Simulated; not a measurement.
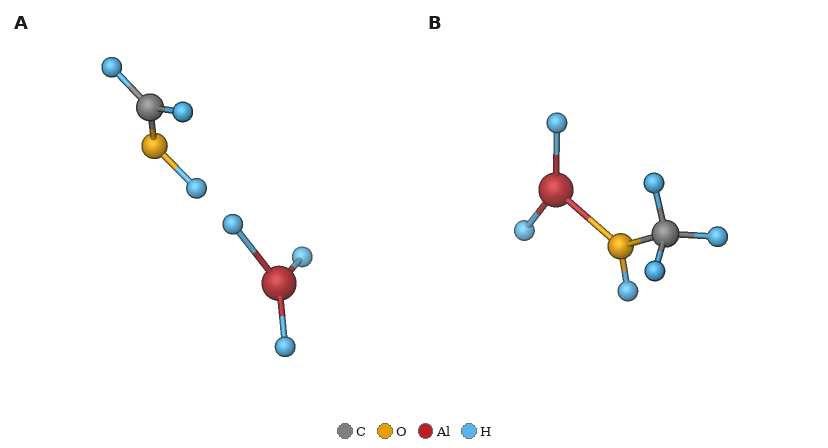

2 stationary structures of one formula. Charge +1, singlet. Geometries: PBE-D4/def2-SVP. Electronic energies: PBE-D4/def2-SVP, without zero-point energy. No frequency run is at hand to confirm each as a minimum. Each is one conformer, not always the lowest.

Question: Which structure is the most stable?

Answer: B is lowest; A lies 2.502 eV above it.

Time and hardware: of two timed runs behind this (inputs of 9 atoms), the shorter took 23 s of wall time and the longer 70 s, on 2 threads of Arm Neoverse V1. The hosts were shared with other jobs. The program was a development build.
